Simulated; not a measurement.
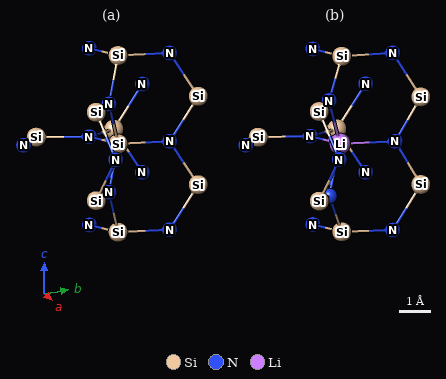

Left: perfect Si3N4. Right: the same region with one point defect, after relaxing the atoms in a supercell of 42 sites. A ball-and-stick model of the atoms within 3.8 Å of one point, seen slightly off an axis.

Method: DFT, PBEsol, PAW, plane waves. Settings: plane-wave cutoff 420 eV; k-point mesh 1 × 1 × 1; mesh shifted by (0.25, 0.25, 0.25); collinear spin. Fermi-Dirac smearing of 0.01 eV. A uniform background neutralises the charged cell. The axes drawn are those of the host's conventional cell.

### What kind of defect was made?

A silicon atom is replaced by lithium.

The charge state of the cell is −1.

### How does the lattice respond?

In the host the Si atom has 4 N at 1.73 to 1.75 Å; the Li atom ends with 4 N at 1.86 to 1.88 Å. Of the host's atoms, a nitrogen atom moves furthest from its site, by 0.16 Å. The cell's net moment is 2.00 μB.

Limits of the set-up: the periodic images lie only 7.6 Å apart, so the values are limited by the cell's size; the cell is charged, on a uniform background, and energies carry no finite-size correction.

The PBEsol relaxation behind this (42 atoms in its input) took 32 s of wall time on 7 threads of Arm Neoverse V2. The command was `dft run in.yaml --threads 7 --pin off --max-ram 13300MiB --runs-dir r --events-out ev --progress --plain`. The machine was shared, so the time is rough. The program was a development build.
